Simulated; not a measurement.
# CaRu: what a guessed cell relaxes into

Aim: relax a trial structure of CaRu and see where it ends.

Method: DFT PBE, scalar-relativistic, plane waves, PAW.

### 1 The system as given

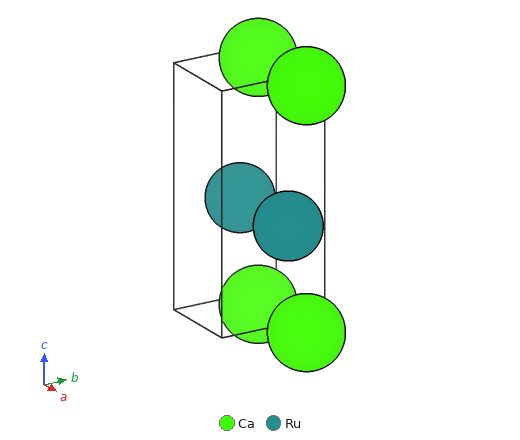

Start, viewed slightly off an axis; calcium green, ruthenium teal. 2×1×1 cells are drawn. Atoms on the faces are drawn again on the opposite ones.

Structure file:

```cif
data_structure
_symmetry_space_group_name_H-M 'P 1'
_symmetry_Int_Tables_number 1
_cell_length_a 3.3974
_cell_length_b 3.3974
_cell_length_c 5.5480
_cell_angle_alpha 90.000
_cell_angle_beta 90.000
_cell_angle_gamma 120.000
_cell_volume 55.46
loop_
_atom_site_label
_atom_site_type_symbol
_atom_site_fract_x
_atom_site_fract_y
_atom_site_fract_z
_atom_site_occupancy
Ca1 Ca 0.33333 0.66667 0.00000 1
Ru1 Ru 0.66667 0.33333 0.50000 1
```

Recipe of the guess: ordered superstructure of hcp (P-6m2, No. 187). Lengths come from tabulated atomic sizes and are only a guess.

### 2 The guess as it stands, on a coarse mesh

input.yaml reads:

```yaml
crystal:
  lattice:
    - [3.39744909, 0.0, 0.0]
    - [-1.69872454, 2.94227722, 0.0]
    - [0.0, 0.0, 5.54803436]
  atoms:
    - { symbol: Ca, position: [0.33333333, 0.66666667, 0.0] }
    - { symbol: Ru, position: [0.66666667, 0.33333333, 0.5] }
basis:
  ecutwfc: 420
kpoints:
  mp_grid: { grid: [6, 6, 4] }
hamiltonian:
  xc: pbe
scf:
  occupations: { method: gaussian, width: 0.1 }
  lower_state_search: "off"
output:
  forces: true
  stress: true
  eigenvalues: true
```

Launch:

```sh
> dft run input.yaml --threads 1 --pin off --max-ram 2048MiB --backend cpu --events-out ev --progress --plain --runs-dir out
```

What it wrote, shortened:

```text
Warning: RAYON_NUM_THREADS=1 ignored (pool sized by the plan → 1); use --threads N
[...]
Pseudopotentials: kind: paw
Pseudopotential: Ca, paw, valence charge 10, recommended cutoff 420 eV (normal), Ca.paw
Pseudopotential: Ru, paw, valence charge 16, recommended cutoff 420 eV (normal), Ru.paw
Functional definition: PBE
[...]
Crystal: 2 atoms, lattice volume = 55.459 Å³
Basis set: ecut = 420 eV, 1099 PW (Γ), exchange–correlation on 48×48×80 points (8 copies of the dense FFT grid, shifted against one another)
Bands: 17, of which v1, the nominal top of the filled ones, is band 13 counted from 1 (12 counted from 0)
Symmetry: 12 space group operations
Space group: P-6m2 (ITA 187), of the structure as read, at distance tolerance 3.8e-5 Å
[...]
SCF converged after 8 iterations
Free energy (F): -7693.198523 eV
[...]
E sigma→0 (E₀):  -7693.188813 eV
Entropy (-TS):   -0.019420 eV (-9.710 meV/atom)
Fermi energy:    8.577838 eV
[...]
--- Forces (eV/Å), atoms counted from 1 ---
  atom   1  Ca     0.00000000    -0.00000000     0.00000000
  atom   2  Ru    -0.00000000     0.00000000     0.00000000
[...]
--- Stress (GPa, compression-positive) ---
       -9.612311       0.000000       0.000000
        0.000000      -9.612311       0.000000
        0.000000       0.000000     -20.118743
  P = ⅓ Tr σ = -13.1145 GPa (-131.145 kbar)
--- Band table (eV; the first three rows and the last of 21) ---
  k-point 0: bands = ["-63.0842", "-33.0922", "-33.0922", "-32.9320", "-32.6896", "-13.5673", "-13.5673", "-13.5459", "4.2628", "6.6652", "8.0040", "8.0040", "8.7214", "8.7214", "9.5769", "9.6116", "11.6521"]
[...]
```

Wall time 1.4 s (1 thread of Intel Xeon Platinum 8375C at 2.90GHz (Ice Lake), shared host); peak memory 0.36 GiB.

The probe gives pressure -13.1 GPa, largest force 0.00 eV/Å, gap on this mesh none (metal). A guess like this is first relaxed loosely on the coarse mesh.

(Part 1 of 4 ends here.)
